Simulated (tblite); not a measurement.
Frequency calculation, with input and output: C₆H₁₁Al

The run: frequency calculation of C₆H₁₁Al. Method and program: GFN2-xTB harmonic vibrations, gas phase (tblite 0.8.0).

It belongs to a series of runs on one base structure; here: H on C replaced by vinyl.

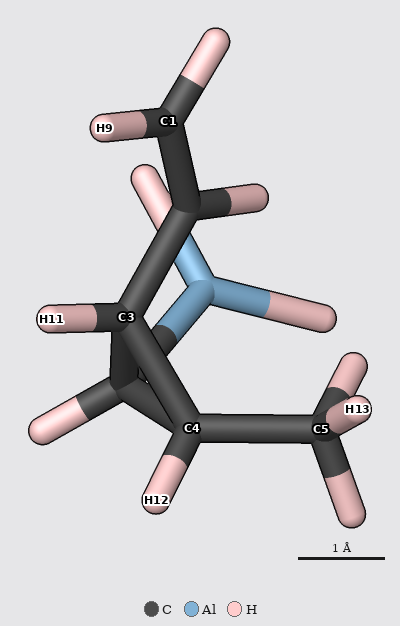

The input geometry (stick view, seen at an oblique angle; atoms are numbered from 1 in the order of the input). Sticks mark near contacts. Bond lengths as drawn: Al–C 1.99 Å, Al–H 1.55 Å, C–C 1.32 to 1.54 Å and C–H 1.08 to 1.10 Å.

**Input**
```
{"job": {"kind": "ir", "xc": "GFN2-xTB", "basis": "xTB"}, "charge": 0, "multiplicity": 1}
C      2.403961    -0.987112     0.356868
C      1.275991    -0.349253     0.091911
C      0.154087    -0.172144     1.016622
C     -1.258348    -0.395321     0.550328
C     -1.546655    -0.879919    -0.848911
C     -0.794720     1.019449     0.788254
Al    -0.062867     2.032863    -0.754221
H      3.199706    -1.070558    -0.362189
H      2.569777    -1.456541     1.312903
H      1.132777     0.110464    -0.894597
H      0.377105    -0.461476     2.038163
H     -1.922631    -0.830334     1.292577
H     -1.259047    -1.924800    -0.967519
H     -2.610666    -0.788452    -1.059771
H     -1.002864    -0.278840    -1.582934
H     -1.166190     1.442890     1.724412
H     -0.733227     2.136670    -2.150233
H      1.235053     2.858731    -0.563318
```

The first line tells a small driver script what to run in tblite; the rest is the geometry in Å.

Hardware: 1 CPU thread, shared host.

Launch command:
```bash
OMP_NUM_THREADS=1 python <driver script> task.json out
```

**Output**
```
mode    cm-1     km/mol
  1      47.2      0.07
  2      78.5      0.23
  3     138.3      1.47
  4     154.7      6.54
  5     210.7      1.41
  6     246.3      0.53
  7     285.2      4.38
  8     347.1      5.91
  9     409.5      3.82
 10     447.4     20.66
 11     509.7     85.63
 12     558.8    220.05
 13     628.3     80.51
 14     677.4     27.67
 15     785.4    448.36
 16     802.3      8.19
 17     858.6      7.81
 18     875.4     20.06
 19     947.7     11.89
 20     956.2     17.85
 21     969.2     10.22
 22     985.3      3.22
 23    1025.1      3.91
 24    1048.2      2.46
 25    1064.6     13.56
 26    1104.1     17.35
 27    1167.5      5.43
 28    1224.5      5.17
 29    1243.9      5.68
 30    1253.3      7.69
 31    1317.7      1.76
 32    1393.3      6.22
 33    1404.2      8.28
 34    1425.1     12.43
 35    1467.5      2.03
 36    1483.4      2.11
 37    1695.5     34.38
 38    1750.7    429.62
 39    1765.4    281.49
 40    2842.3    189.48
 41    2932.5     33.71
 42    2951.6     44.53
 43    2999.3     47.22
 44    3001.7     36.53
 45    3024.8     38.68
 46    3025.1     51.91
 47    3099.7     14.92
 48    3133.2     29.68
```

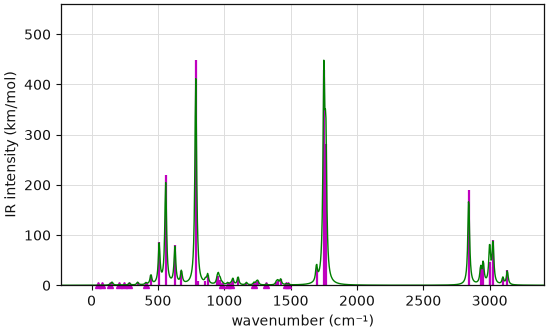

Harmonic infrared spectrum, unscaled: sticks (degenerate modes added up, dark ones marked on the axis) with a Lorentzian envelope of 16 cm⁻¹ full width, scaled to the tallest stick. 48 modes from 47 to 3133 cm⁻¹, none imaginary. The strongest line is at 785 cm⁻¹ (448 km/mol).

**Key numbers**

| quantity | value |
| --- | --- |
| outcome | converged |
| total energy | −529.5481 eV |
| zero-point energy | 88.2950 kcal/mol |
| wall time | 1 s |
| peak memory | 0.18 GiB |

Hardware: one thread of Arm Neoverse N1. The machine was shared with other jobs.
